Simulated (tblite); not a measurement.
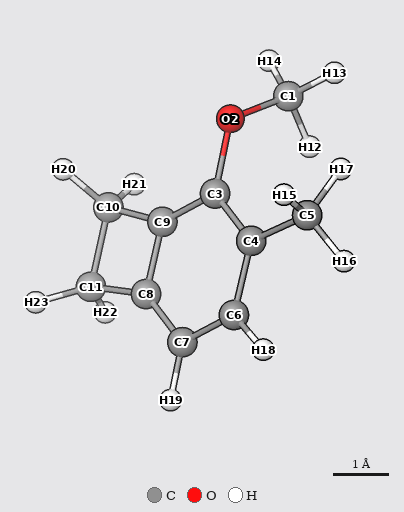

This is the input geometry for a relaxation of C$_{10}$H$_{12}$O. The picture is a ball-and-stick view, seen from a free direction.

The calculation used GFN2-xTB geometry optimisation, gas phase (tblite).

```xyz
23

C     2.2175    1.3232    1.0157
O     1.1449    0.5227    1.5352
C     0.3135   -0.0596    0.5784
C     0.6001   -1.2960    0.0409
C     1.7847   -2.0964    0.4627
C    -0.2607   -1.8383   -0.9075
C    -1.3780   -1.1547   -1.3350
C    -1.6617    0.1028   -0.7910
C    -0.8308    0.6252    0.1398
C    -1.6797    1.8260    0.2366
C    -2.5839    1.2450   -0.7875
H     2.1438    1.2980   -0.1065
H     3.1965    0.8928    1.2822
H     2.1194    2.3817    1.2795
H     1.6193   -2.6837    1.3725
H     2.0519   -2.7829   -0.3538
H     2.6695   -1.4263    0.6732
H     0.0005   -2.8103   -1.2918
H    -2.0207   -1.6112   -2.0736
H    -2.1124    1.9931    1.2611
H    -1.1357    2.7631   -0.0616
H    -2.6109    1.8515   -1.7205
H    -3.5921    0.9612   -0.4388
```

> What does the optimiser find from here?

The largest move after the best rigid fit is that of H14, 1.53 Å. By element the largest moves are H 1.53 Å, O 0.87 Å, C 0.68 Å. Some distances before and after: C10–C11 1.485 → 1.553 Å, C8–C9 1.353 → 1.396 Å, C5–H17 1.130 → 1.089 Å, C8–C11 1.468 → 1.506 Å. Among the angles between lasting bonds that change: O2–C3–C9 119.8° → 127.4°, O2–C1–H13 111.0° → 106.1°, O2–C3–C4 121.2° → 116.5°. Among other motions, torsion angles change about O2–C3 by about 90°, C1–O2 by about 60°, C4–C5 by about 25°. The energy falls by 71.7 kJ/mol in 164 geometry steps. Cost: 1.5 s on 1 thread of Arm Neoverse V1, with other jobs on the host.

Step by step:

| step | E − E(0), kJ/mol |
| --- | --- |
| 0 | 0.00 |
| 1 | -30.33 |
| 2 | -36.18 |
| 3 | -39.51 |
| 4 | -41.58 |
| 5 | -42.22 |
| 6 | -42.56 |
| 7 | -42.80 |
| 8 | -42.99 |
| 9 | -43.21 |
| 10 | -43.45 |
| 18 | -44.33 |
| 26 | -44.87 |
| 34 | -47.78 |
| 42 | -55.06 |
| 51 | -61.54 |
| 59 | -62.64 |
| 67 | -65.06 |
| 75 | -68.17 |
| 83 | -69.93 |
| 91 | -70.34 |
| 99 | -70.95 |
| 107 | -71.13 |
| 115 | -71.26 |
| 123 | -71.33 |
| 132 | -71.38 |
| 140 | -71.46 |
| 148 | -71.51 |
| 156 | -71.66 |
| 164 | -71.70 |

The structure at the end:

```xyz
23

C     1.7300    1.6472    1.3530
O     1.7364    0.3044    0.9369
C     0.6333   -0.1382    0.2636
C     0.6479   -1.4889   -0.1522
C     1.8556   -2.3130    0.1770
C    -0.4232   -2.0323   -0.8406
C    -1.5664   -1.3001   -1.1649
C    -1.5606    0.0058   -0.7537
C    -0.4957    0.5826   -0.0584
C    -1.1879    1.9265    0.0266
C    -2.3668    1.2774   -0.7478
H     1.6569    2.3293    0.5012
H     2.6779    1.8087    1.8644
H     0.9068    1.8464    2.0451
H     1.9900   -2.3644    1.2567
H     1.7579   -3.3206   -0.2181
H     2.7492   -1.8500   -0.2388
H    -0.3641   -3.0698   -1.1381
H    -2.3854   -1.7510   -1.7036
H    -1.4411    2.2585    1.0326
H    -0.6949    2.7399   -0.5042
H    -2.5573    1.7042   -1.7312
H    -3.3037    1.2244   -0.1955
```

After the run, drawn alike:

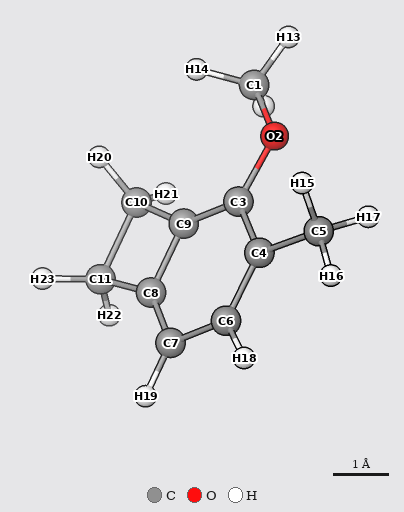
